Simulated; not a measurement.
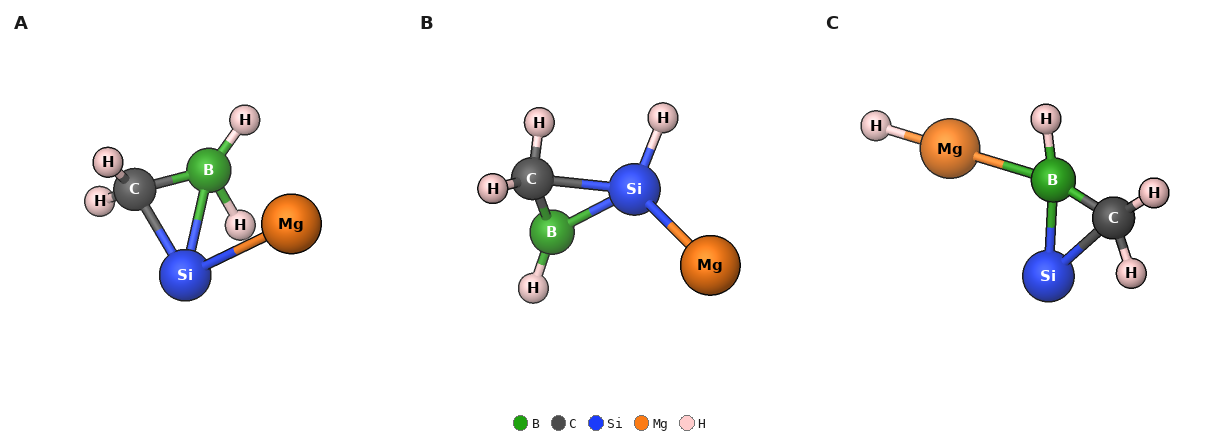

3 stationary structures of one formula. State: charge +1, singlet. Geometries: PBE0-D4/def2-TZVP. Electronic energies: r2SCAN-D4/def2-TZVPP, without zero-point energy. No frequency run is at hand to confirm each as a minimum. Each is one conformer, not always the lowest.

> Rank them by energy, lowest first.

A is lowest (C1); B lies 55.2 kJ/mol above it (C1), C lies 96.6 kJ/mol above it (Cs).

Run times: 3 timed runs behind this (r2SCAN-D4/def2-TZVPP; inputs of 8 atoms) took 4.3 to 4.9 s of wall time each, on 2 threads of Intel Xeon Platinum 8259CL. The hosts were shared with other jobs. The program was a development build.
